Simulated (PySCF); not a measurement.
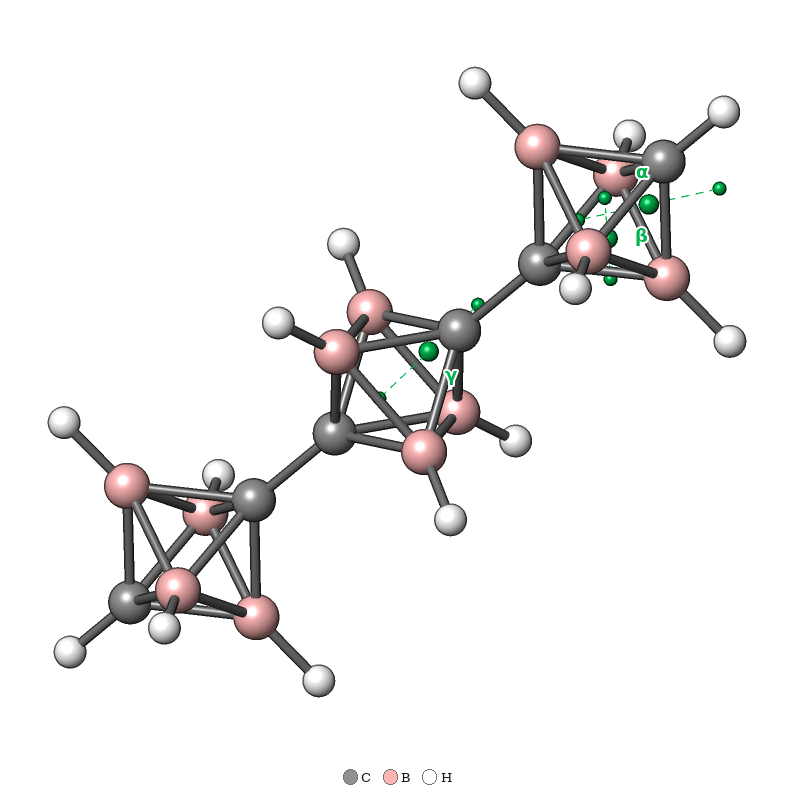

The small points mark where nucleus-independent chemical shifts (NICS) were computed: at the centre of each lettered ring and 1 Å above and below it. Computed geometry: GFN2-xTB optimisation. No frequency run is at hand to confirm it as a minimum. Level of theory: GIAO KT3/pcSseg-1 NMR shielding, non-relativistic, gas phase (PySCF 2.14.0).

Give NICS(0), NICS(1) and the out-of-plane component NICS(1)zz for each ring (means of the two sides).

| ring | members | NICS(0) | NICS(1) | NICS(1)zz |
| --- | --- | --- | --- | --- |
| α | CB2 | −46.1 | −23.5 | −30.5 |
| β | CB2 | −45.9 | −23.1 | −28.4 |
| γ | CB2 | −45.1 | −22.8 | −28.4 |

Values in ppm.

The geometry is semi-empirical. Around B such bond lengths and angles can be off by a tenth of an ångström or more and by several degrees, and values that hang on the shape move with them.

Time and hardware: the KT3/pcSseg-1 NMR shielding run behind this (32 atoms in its input) took 58 s of wall time on one thread of Arm Neoverse N1, with a peak memory of 0.61 GiB. The host was shared, so the time is rough.
